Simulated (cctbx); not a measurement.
# Bonding in the diffraction of BaHg

BaHg in the cubic space group Pm3̄m; a = 4.227 Å. Static structure factors of the conventional cell, from a PBE density from GPAW (a 450 eV cutoff and 6 × 6 × 6 k-points), are set against those of free spherical atoms at the same places. The geometry is the one relaxed with PBE. The right panel gives the relative changes of the structure factors for X-rays and for electrons, without the weakest reflections.

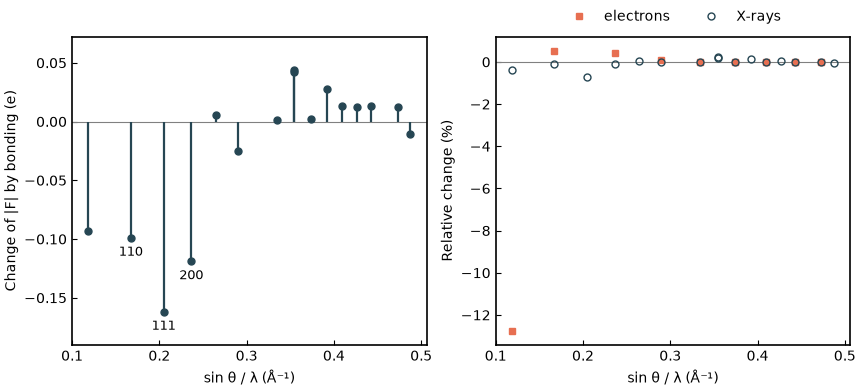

Among the reflections shown the largest change is on 111: |F| goes from 23.35 to 23.18 e, a change of −0.7 %. Past 0.33 Å⁻¹ no reflection shown changes by more than 0.05 e. The outer electrons, which bonding moves, are spread out in space, so they scatter to low angles; the compact cores rule the rest. Electrons feel the nuclei and the electrons together, and at low angles the two nearly cancel, so the same change of density weighs more: for electrons the structure factor of 100 changes by −12.8 %, for X-rays by −0.4 %.

| reflection | d (Å) | free atoms (e) | crystal (e) | change (e) |
| --- | --- | --- | --- | --- |
| 100 | 4.227 | 24.73 | 24.64 | −0.093 |
| 110 | 2.989 | 117.48 | 117.38 | −0.099 |
| 111 | 2.441 | 23.35 | 23.18 | −0.162 |
| 200 | 2.114 | 107.34 | 107.22 | −0.119 |
| 210 | 1.891 | 22.20 | 22.21 | 0.006 |
| 211 | 1.726 | 100.07 | 100.04 | −0.025 |
| 220 | 1.495 | 94.46 | 94.46 | 0.001 |
| 221 | 1.409 | 20.38 | 20.43 | 0.042 |

The structure is taken as given: this run doesn't tell whether it is the form that the compound takes at room conditions.

Unless a measurement is named, the values are calculated.

Measured cost of this study's runs, whether or not they are used above (BaHg), on shared hosts:

| program | run | level | atoms | k-mesh | cutoff | hardware | wall time |
| --- | --- | --- | --- | --- | --- | --- | --- |
| GPAW | SCF and density | PBE | 2 | 6×6×6 | 450 eV | 4 MPI ranks of Arm Neoverse N1 | 12 s |
| cctbx | structure factors | – | – | – | – | 1 thread of Arm Neoverse N1 | 0.42 s |

Each time is that of one step. Some steps read the files of earlier runs, which need not all be listed here.
